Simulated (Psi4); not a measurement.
Polarizability calculation of AlH3Cl (charge −1) (part 1 of 2)

- system: AlH3Cl, charge −1, SMILES [AlH3-][Cl]
- method: CC2/DZ, RHF, sfX2C (Psi4 1.11)

The geometry comes from this level: GFN2-xTB.

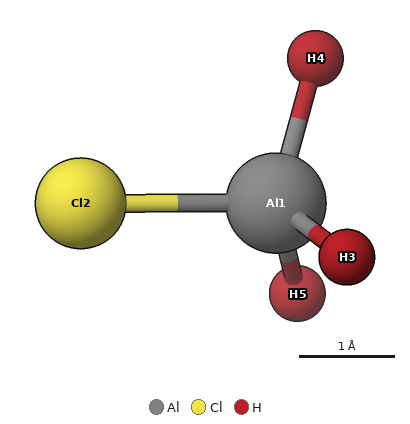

**Figure 1.** The input geometry (ball-and-stick view, seen at a tilt; atoms are numbered from 1 in the order of the input). Sticks mark near contacts. Bond lengths as drawn: Al–Cl 2.10 Å and Al–H 1.61 Å.

### The input (run.py)
```python
import psi4

psi4.set_memory('1600 MB')
psi4.set_num_threads(1)
psi4.core.set_output_file('alclh3.out', False)

geom = psi4.geometry("""
-1 1
Al     0.109160    -0.000440    -0.082500
Cl    -1.562720    -0.002110     1.184250
H      0.226090     1.478490    -0.704190
H     -0.160190    -1.106410    -1.218300
H      1.387660    -0.369540     0.820730
units angstrom
""")

psi4.set_options({
    'basis': 'DZ',
    'scf_type': 'pk',
    'freeze_core': True,
    'omega': [355, 589, 'nm'],
    'relativistic': 'x2c',
})

energy_value, wavefunction = psi4.properties("cc2", properties=['polarizability'], molecule=geom, return_wfn=True)
print('E =', round(energy_value, 9))
```

Run on 1 thread of AMD EPYC (Zen 5), 16 GiB of memory available, shared host.

Command:
```bash
python run.py
```

### Log
```
=> Loading Basis Set <=

    Name: DZ
    Role: ORBITAL
    Keyword: BASIS

         ---------------------------------------------------------
                                   SCF
                              RHF Reference
                        1 Threads,   1525 MiB Core
         ---------------------------------------------------------

  ==> Geometry <==

    Molecular point group: c1
    Full point group: C1

    Geometry (in Angstrom), charge = -1, multiplicity = 1:

       Center              X                  Y                   Z               Mass
    ------------   -----------------  -----------------  -----------------  -----------------
         AL           0.882336808115     0.000838918514    -0.668512618851    26.981538530000
         CL          -0.789543191885    -0.000831081486     0.598237381149    34.968852682000
         H            0.999266808115     1.479768918514    -1.290202618851     1.007825032230
         H            0.612986808115    -1.105131081486    -1.804312618851     1.007825032230
         H            2.160836808115    -0.368261081486     0.234717381149     1.007825032230

  Running in c1 symmetry.

  Rotational constants: A =      2.35793  B =      0.21480  C =      0.21479 [cm^-1]
  Rotational constants: A =  70688.82004  B =   6439.55870  C =   6439.22236 [MHz]
  Nuclear repulsion =   78.196689782907086

  Charge       = -1
  Multiplicity = 1
  Electrons    = 34
  Nalpha       = 17
  Nbeta        = 17

  ==> Algorithm <==

  SCF Algorithm Type is PK.
  DIIS enabled.
  MOM disabled.
  Fractional occupation disabled.
  Guess Type is SAD.
  Energy threshold   = 1.00e-10
  Density threshold  = 1.00e-10
  Integral threshold = 1.00e-12

  ==> Primary Basis <==

  Basis Set: DZ
    Blend: DZ
    Number of shells: 26
    Number of basis functions: 42
    Number of Cartesian functions: 42
    Spherical Harmonics?: false
    Max angular momentum: 1

   => Loading Basis Set <=

    Name: (DZ AUX)
    Role: DECON
    Keyword: BASIS_RELATIVISTIC

  ==> Integral Setup <==

  Using in-core PK algorithm.
   Calculation information:
      Number of atoms:                   5
      Number of AO shells:              26
      Number of primitives:             52
      Number of atomic orbitals:        42
      Number of basis functions:        42

      Integral cutoff                 1.00e-12
      Number of threads:                 1

  Performing in-core PK
  Using 816312 doubles for integral storage.
  We computed 53299 shell quartets total.
  Whereas there are 61776 unique shell quartets.

  ==> DiskJK: Disk-Based J/K Matrices <==

    J tasked:                  Yes
    K tasked:                  Yes
    wK tasked:                  No
    Memory [MiB]:             1144
    Schwarz Cutoff:          1E-12

 OEINTS: Using relativistic (X2C) overlap, kinetic, and potential integrals.
         ------------------------------------------------------------
         Spin-Free X2C Integrals at the One-Electron Level (SFX2C-1e)
         ------------------------------------------------------------

  ==> X2C Options <==

    Computational Basis: DZ
    X2C Basis: (DZ AUX)
    The X2C Hamiltonian will be computed in the X2C Basis

    Comparing only 42 out of 76 elements of H_Dirac

    The 1-norm of |H_X2C - H_Dirac| is: 263.915198904065

    WARNING: The X2C and Dirac Hamiltonians have substatially different eigenvalues!
             This is probably caused by the recontraction of the basis set.

  Minimum eigenvalue in the overlap matrix is 2.2907057358E-02.
  Reciprocal condition number of the overlap matrix is 6.2281722217E-03.
    Using symmetric orthogonalization.

  ==> Pre-Iterations <==

  SCF Guess: Superposition of Atomic Densities via on-the-fly atomic UHF (no occupation information).

   -------------------------
    Irrep   Nso     Nmo
   -------------------------
     A         42      42
   -------------------------
    Total      42      42
   -------------------------

  ==> Iterations <==

                        Total Energy        Delta E     RMS |[F,P]|

   @RHF iter SAD:  -704.12656940046384   -7.04127e+02   0.00000e+00
   @RHF iter   1:  -704.87161439435249   -7.45045e-01   5.87165e-03 DIIS/ADIIS
   @RHF iter   2:  -704.89059604739759   -1.89817e-02   1.94590e-03 DIIS/ADIIS
   @RHF iter   3:  -704.89221078499133   -1.61474e-03   1.49980e-04 DIIS/ADIIS
   @RHF iter   4:  -704.89226505228100   -5.42673e-05   3.68589e-05 DIIS
   @RHF iter   5:  -704.89226805392354   -3.00164e-06   9.58878e-06 DIIS
   @RHF iter   6:  -704.89226823004515   -1.76122e-07   1.65257e-06 DIIS
   @RHF iter   7:  -704.89226823790443   -7.85928e-09   3.30642e-07 DIIS
   @RHF iter   8:  -704.89226823820127   -2.96836e-10   4.35972e-08 DIIS
   @RHF iter   9:  -704.89226823820763   -6.36646e-12   4.36420e-09 DIIS
   @RHF iter  10:  -704.89226823820547    2.16005e-12   5.39531e-10 DIIS
   @RHF iter  11:  -704.89226823820559   -1.13687e-13   5.88404e-11 DIIS
  Energy and wave function converged.

  ==> Post-Iterations <==

    Orbital Energies [Eh]
    ---------------------

    Doubly Occupied:

       1A   -104.940534     2A    -58.363657     3A    -10.391854
       4A     -7.792890     5A     -7.790040     6A     -7.790040
       7A     -4.700422     8A     -2.995612     9A     -2.993173
      10A     -2.993171    11A     -0.872102    12A     -0.389836
      13A     -0.270432    14A     -0.270383    15A     -0.264874
      16A     -0.198112    17A     -0.197963

    Virtual:

      18A      0.327299    19A      0.393832    20A      0.394090
      21A      0.488130    22A      0.545978    23A      0.732350
      24A      0.732363    25A      0.778144    26A      1.072881
      27A      1.137673    28A      1.137797    29A      1.318753
      30A      1.522791    31A      1.522922    32A      1.532510
      33A      5.393185    34A      5.533334    35A      5.533462
      36A      5.545313    37A      6.757101    38A      6.757166
      39A      6.806379    40A      9.607647    41A    120.438516
      42A    208.492204

    Final Occupation by Irrep:
              A
    DOCC [    17 ]
    NA   [    17 ]
    NB   [    17 ]

  @RHF Final Energy:  -704.89226823820559

   => Energetics <=

    Nuclear Repulsion Energy =             78.1966897829070859
    One-Electron Energy =               -1139.7477273798817805
    Two-Electron Energy =                 356.6587693587691206
    Total Energy =                       -704.8922682382055882

Computation Completed

Properties will be evaluated at   0.000000,   0.000000,   0.000000 [a0]

Properties computed using the SCF density matrix

 Multipole Moments:

 ------------------------------------------------------------------------------------
     Multipole            Electronic (a.u.)      Nuclear  (a.u.)        Total (a.u.)
 ------------------------------------------------------------------------------------

 L = 1.  Multiply by 2.5417464519 to convert [e a0] to [Debye]
 Dipole X            :         -4.0757034            3.4416347           -0.6340687
 Dipole Y            :         -0.0092300            0.0059608           -0.0032692
 Dipole Z            :          3.0900786           -2.6086279            0.4814507
 Magnitude           :                                                    0.7961461

 ------------------------------------------------------------------------------------

	total time  =          0 seconds =       0.00 minutes
   => Loading Basis Set <=

    Name: (DZ AUX)
    Role: DECON
    Keyword: BASIS_RELATIVISTIC

 MINTS: Wrapper to libmints.

   Calculation information:
      Number of threads:                 1
      Number of atoms:                   5
      Number of AO shells:              26
      Number of SO shells:              26
      Number of primitives:             52
      Number of atomic orbitals:        42
      Number of basis functions:        42

      Number of irreps:                  1
      Integral cutoff                 1.00e-12
      Number of functions per irrep: [  42 ]

 OEINTS: Overlap, kinetic, potential, dipole, and quadrupole integrals
         stored in file 35.

      Computing two-electron integrals...done
      Computed 324471 non-zero two-electron integrals.
        Stored in file 33.

	Wfn Parameters:
	--------------------
	Wavefunction         = CC2
	Number of irreps     = 1
	Number of MOs        = 42
	Number of active MOs = 32
	AO-Basis             = NONE
	Semicanonical        = false
	Reference            = RHF
	Print Level          = 1

	IRREP	# MOs	# FZDC	# DOCC	# SOCC	# VIRT	# FZVR
	-----	-----	------	------	------	------	------
	 A	   42	    10	    7	    0	    25	    0
	Transforming integrals...
	IWL integrals will be deleted.
	(OO|OO)...
	Presorting SO-basis two-electron integrals.
	Sorting File: SO Ints (nn|nn) nbuckets = 1
	Constructing frozen core operators
	Starting first half-transformation.
	Sorting half-transformed integrals.
	First half integral transformation complete.
	Starting second half-transformation.
	Two-electron integral transformation complete.
	(OO|OV)...
	Starting second half-transformation.
	Two-electron integral transformation complete.
	(OO|VV)...
	Starting second half-transformation.
	Two-electron integral transformation complete.
	(OV|OO)...
	Starting first half-transformation.
	Sorting half-transformed integrals.
	First half integral transformation complete.
	Starting second half-transformation.
	Two-electron integral transformation complete.
	(OV|OV)...
	Starting second half-transformation.
	Two-electron integral transformation complete.
	(OV|VV)...
	Starting second half-transformation.
	Two-electron integral transformation complete.
	(VV|OO)...
	Starting first half-transformation.
	Sorting half-transformed integrals.
	First half integral transformation complete.
	Starting second half-transformation.
	Two-electron integral transformation complete.
	(VV|OV)...
	Starting second half-transformation.
	Two-electron integral transformation complete.
	(VV|VV)...
	Starting second half-transformation.
	Two-electron integral transformation complete.
	Frozen core energy     =   -752.02011938736882

	Size of irrep 0 of <ab|cd> integrals:      0.391 (MW) /      3.125 (MB)
	Total:                                     0.391 (MW) /      3.125 (MB)

	Size of irrep 0 of <ia|bc> integrals:      0.109 (MW) /      0.875 (MB)
	Total:                                     0.109 (MW) /      0.875 (MB)

	Size of irrep 0 of tijab amplitudes:       0.031 (MW) /      0.245 (MB)
	Total:                                     0.031 (MW) /      0.245 (MB)

	Nuclear Rep. energy          =     78.19668978290709
	SCF energy                   =   -704.89226823820559
	One-electron energy          =    -57.21027336437000
	Two-electron energy          =     26.14143473062625
	Reference energy             =   -704.89226823820547

	total time  =          0 seconds =       0.00 minutes
            **************************
            *                        *
            *        CCENERGY        *
            *                        *
            **************************

    Nuclear Rep. energy (wfn)     =   78.196689782907086
    SCF energy          (wfn)     = -704.892268238205588
    Reference energy    (file100) = -704.892268238205475

    Input parameters:
    -----------------
    Wave function   =     CC2
    Reference wfn   =     RHF
    Brueckner       =     No
    Memory (Mbytes) =     1600.0
    Maxiter         =     50
    R_Convergence   =     1.0e-07
    E_Convergence   =     1.0e-08
    Restart         =     Yes
    DIIS            =     Yes
    AO Basis        =     NONE
    ABCD            =     NEW
    Cache Level     =     2
    Cache Type      =     LOW
    Print Level     =     1
    Num. of threads =     1
    # Amps to Print =     10
    Print MP2 Amps? =     No
    Analyze T2 Amps =     No
    Print Pair Ener =     No
    Local CC        =     No
    SCS-MP2         =     False
    SCSN-MP2        =     False
    SCS-CCSD        =     False

MP2 correlation energy -0.0918042410765847
                Solving CC Amplitude Equations
                ------------------------------
  Iter             Energy              RMS        T1Diag      D1Diag    New D1Diag    D2Diag
  ----     ---------------------    ---------   ----------  ----------  ----------   --------
     0        -0.091804241076585    0.000e+00    0.000000    0.000000    0.000000    0.082224
     1        -0.091775334868409    1.906e-02    0.005093    0.009784    0.009784    0.082224
     2        -0.092640491892631    5.449e-03    0.006394    0.012501    0.012501    0.083327
     3        -0.092725449582522    1.670e-03    0.006959    0.013738    0.013738    0.083526
     4        -0.092710332854644    2.369e-04    0.006989    0.013834    0.013834    0.083518
     5        -0.092710852684947    4.625e-05    0.006994    0.013848    0.013848    0.083518
     6        -0.092711288007915    9.722e-06    0.006995    0.013847    0.013847    0.083517
     7        -0.092711210352392    1.825e-06    0.006995    0.013846    0.013846    0.083517
     8        -0.092711204053669    3.218e-07    0.006995    0.013846    0.013846    0.083517
     9        -0.092711205443028    7.524e-08    0.006995    0.013846    0.013846    0.083517

    Iterations converged.

    Largest TIA Amplitudes:
              3   1         0.0118469919
              2   2         0.0118353673
              4   0        -0.0095964200
              1   3         0.0086762077
              1   4         0.0065820467
              3   2        -0.0050040441
              2   1         0.0049964290
              4   7        -0.0041007127
              6  12         0.0037575170
              5  13        -0.0037547178
```

Cost: the Psi4 run behind this (5 atoms in its input) took 4.5 s of wall time on one thread of AMD EPYC 9R45 (Zen 5). The machine was shared with other jobs, which can slow a run.
